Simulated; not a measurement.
## Single-point calculation, with input and output: CdP

System: CdP (P-6m2, 2 atoms in the cell).
Method: DFT, revPBE, plane waves, PAW, no spin polarisation.

The structure was made by swapping elements on the sites of another compound; it need not be a known phase. Figures and captions count atoms from 1; the log counts them from 0 in places.

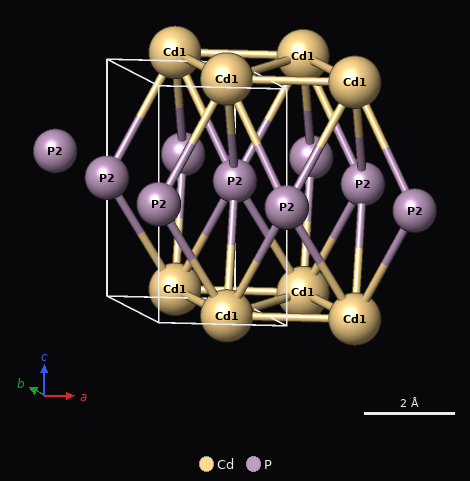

The structure as given in the input (ball-and-stick view of the cell of the calculation, repeated 2 × 2 × 1, seen slightly off an axis; atoms are numbered from 1 in the order of the input).

### The input
```yaml
crystal:
  lattice:
    - [2.8667206732, 0.0, 0.0]
    - [-1.4333603366, 2.4826529286, 0.0]
    - [0.0, 0.0, 5.412691554]
  atoms:
    - { symbol: Cd, position: [0.6666666667, 0.3333333333, 0.0] }
    - { symbol: P, position: [0.0, 0.0, 0.5] }
basis:
  ecutwfc: "550 eV"
kpoints:
  mp_grid: { grid: [24, 24, 12] }
hamiltonian:
  xc: revpbe
scf:
  occupations: { method: gaussian, width: 0.1 }
output:
  forces: true
  eigenvalues: true
  stress: true
```

Hardware: 1 thread of Intel Xeon (Sapphire Rapids), 192 GiB of memory available, shared host.

Launched with:
```bash
dft run input.yaml --threads 1 --pin off --max-ram 2560MiB --backend cpu --events-out ev --progress --plain --runs-dir out
```

### Log
```
Engine: dft, x86_64-unknown-linux-gnu
Pseudopotentials: kind: paw
Pseudopotential: Cd, paw, valence charge 20, recommended cutoff 420 eV (normal), Cd.paw
Pseudopotential: P, paw, valence charge 5, recommended cutoff 420 eV (normal), P.paw
Functional definition: revPBE
  parameter kappa = 1.245
  parameter beta = 0.06672455060314922
  exchange = pbe_x(kappa = kappa, mu = beta*pi^2/3)
  correlation = pbe_c(beta = beta)
Crystal: 2 atoms, lattice volume = 38.523 Å³
Basis set: ecut = 550 eV, 1161 PW (Γ), exchange–correlation on 48×48×90 points (8 copies of the dense FFT grid, shifted against one another)
Bands: 17, of which v1, the nominal top of the filled ones, is band 13 counted from 1 (12 counted from 0)
Symmetry: 12 space group operations
Space group: P-6m2 (ITA 187), of the structure as read, at distance tolerance 3.4e-5 Å
k-points: 427 of 6912 (time reversal used)
Non-local potential: Cd, projectors of the file, l = 0: 3, l = 1: 2, l = 2: 2, l = 3: 1
Non-local potential: P, projectors of the file, l = 0: 2, l = 1: 2, l = 2: 2
PAW form: soft (Blöchl's): semilocal exchange-correlation on the pseudo side does not see the compensation charge
PAW frozen core: Cd, regenerated for the run's functional, and the local potential with it (the file was generated under x = pbe(κ = 0.804, μ = 0.2195149727645171), c = pbe(β = 0.06672455060314922))
PAW frozen core: P, regenerated for the run's functional, and the local potential with it (the file was generated under x = pbe(κ = 0.804, μ = 0.2195149727645171), c = pbe(β = 0.06672455060314922))
PAW one-centre angular grid: Cd, 590 points (default); XC on 64 Gauss nodes
PAW one-centre angular grid: P, 110 points (default); XC on 64 Gauss nodes
Initial density: superposition of atomic densities (neutral atoms: chi_scale 0, normalization atom), corrected by the library's trained network
Initial wavefunctions: pseudopotential atomic-orbital guess
Functional: x = revpbe(κ = 1.245, μ = 0.2195149727645171), c = pbe(β = 0.06672455060314922)
SCF iter   1: F=—  HF=-9017.272376 eV  |F-HF|=—  |Δ(HF+E_count)|=         —  Δρ=3.33e-3  dr2=5.35e-3  ethr=1.77e-3  ⟨swp⟩=5.8  Hψ=37140  notcnv=0
preconditioner: auto → Kerker (q_TF=auto, 2.539 Å⁻¹)  [metal: Δε(μ)=0.010 eV  Ē_g=12.373 eV  σ=0.100 eV  W_gap=0.06  n_scr=10 (ndim 8)  ℏωp=24.7 eV  f_vac=0.000  D(μ)=0.83/eV (n_scr^D=2)]
SCF iter   2: F=—  HF=-9017.272088 eV  |F-HF|=—  |Δ(HF+E_count)|=   2.88e-4  Δρ=1.76e-3  dr2=2.20e-3  ethr=2.14e-5  ⟨swp⟩=2.1  Hψ=12156  notcnv=0  defer=1
SCF iter   3: F=—  HF=-9017.271797 eV  |F-HF|=—  |Δ(HF+E_count)|=   2.91e-4  Δρ=4.79e-4  dr2=2.31e-4  ethr=8.81e-6  ⟨swp⟩=1.1  Hψ=7137  notcnv=0  defer=2
SCF iter   4: F=—  HF=-9017.271754 eV  |F-HF|=—  |Δ(HF+E_count)|=   4.31e-5  Δρ=1.57e-4  dr2=1.15e-5  ethr=9.24e-7  ⟨swp⟩=2.5  Hψ=10132  notcnv=0  defer=2
SCF iter   5: F=—  HF=-9017.271753 eV  |F-HF|=—  |Δ(HF+E_count)|=   8.66e-7  Δρ=3.34e-5  dr2=3.57e-7  ethr=4.61e-8  ⟨swp⟩=2.0  Hψ=10435  notcnv=0  defer=3
SCF iter   6: F=-9017.271753 eV  HF=-9017.271753 eV  |F-HF|=1.21e-8  |Δ(HF+E_count)|=   1.25e-9  Δρ=8.37e-6  dr2=2.42e-8  ethr=4.00e-10  ⟨swp⟩=8.1  Hψ=34297  notcnv=0
SCF 1 converged in 6 iterations: F = -9017.271753 eV  dr2 = 2.42e-8
  greatest PAW one-centre occupation: 1.000 electrons in one spin orbital (limit 2), on the Cd atom at site 0 (counted from 0), in its partial waves of l = 0
```

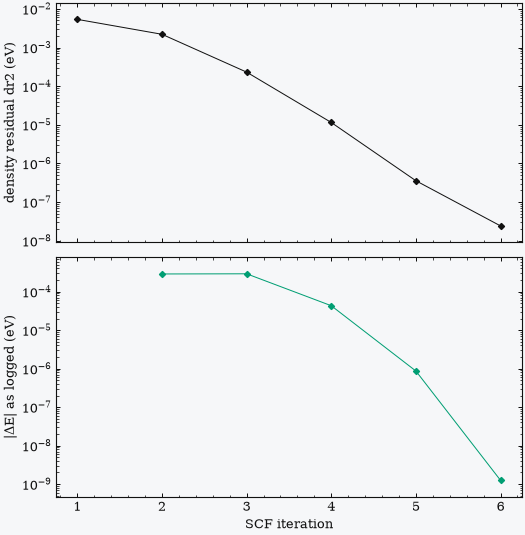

Convergence of the self-consistent field: density residual dr2 and size of the energy change against the SCF iteration. The residual falls at every step.

```
SCF converged after 6 iterations
Free energy (F): -9017.271753 eV
Harris-Foulkes:  -9017.271753 eV  (|F-HF|=1.21e-8)
Internal energy: -9017.267814 eV  (E = F + TS)
E sigma→0 (E₀):  -9017.269784 eV
Entropy (-TS):   -0.003939 eV (-1.970 meV/atom)
Fermi energy:    12.140868 eV
--- Per-component energies (eV) ---
  E_band       = -415.546065
  E_kinetic    = 571.839241
  E_local      = -4014.137256  (includes V_loc(G=0)·N_el)
  E_nonlocal   = 64.721172
  E_hartree    = 1894.336906
  E_xc         = -237.423869
  E_vxc        = -281.139105  (∫ρ·V_xc dr)
  E_paw        = -4659.523691  (= ΣΔE_a)
  E_vpaw       = -545.514482  (= ΣTr[D̂ρ^β])
  E_aug_tail   = 0.000006  (compensation charges beyond the density's cutoff)
  E_ewald      = -2636.976412
  E_core_change = -0.103912  (= ΣΔE_core)
  E_smearing   = -0.003939  (= −TS)
  E_closure    = 0.000000  (closes the sum)
  Σ components = -9017.271753   (vs F -9017.271753, Δ=0.00e0)
--- Forces (eV/Å), atoms counted from 1 ---
  atom   1  Cd     0.00000000     0.00000000     0.00000000
  atom   2  P      0.00000000     0.00000000     0.00000000
  max |Σ_I F_I| component: 9.25e-17 eV/Å
--- Stress (GPa, compression-positive) ---
        1.781491       0.000000       0.000000
        0.000000       1.781491       0.000000
        0.000000       0.000000       1.392085
  P = ⅓ Tr σ = 1.6517 GPa (16.517 kbar)
--- Band table (eV; the first three rows and the last of 427) ---
  k-point 0: bands = ["-91.0558", "-52.0939", "-52.0939", "-52.0542", "-0.9427", "2.0328", "2.6935", "2.6935", "3.5758", "3.5758", "6.4550", "6.9374", "17.2273", "17.2273", "19.2401", "22.2372", "23.5570"]
  k-point 1: bands = ["-91.0558", "-52.0939", "-52.0939", "-52.0542", "-0.9285", "2.0326", "2.6935", "2.6935", "3.5757", "3.5757", "5.9075", "7.5726", "17.2278", "17.2278", "18.7880", "22.5113", "23.5677"]
  k-point 2: bands = ["-91.0558", "-52.0939", "-52.0939", "-52.0543", "-0.8887", "2.0320", "2.6936", "2.6936", "3.5754", "3.5754", "5.2715", "8.4737", "17.2294", "17.2294", "17.7898", "22.9792", "23.5975"]
  k-point 426: bands = ["-91.0474", "-52.1541", "-52.1541", "-52.0438", "2.5709", "2.8389", "2.8732", "2.9033", "3.3933", "4.7416", "8.3704", "8.7515", "11.0555", "13.7522", "13.8432", "17.2995", "21.4662"]
```

### Summary

```tsv
quantity	value
outcome	converged
space group (tolerance 0.01 Å)	P-6m2 (187)
electrons treated	25
free energy	−9017.2718 eV
Fermi energy	12.141 eV
gap on the k-point mesh	none (metallic)
pressure	1.65 GPa
largest force (length of the vector)	under 0.001 eV/Å
wall time	25 s
peak memory	0.71 GiB
```

Settings chosen away from the usual ones: basis.ecutwfc set to 550 eV (from 420); hamiltonian.xc set to revpbe (from pbe).
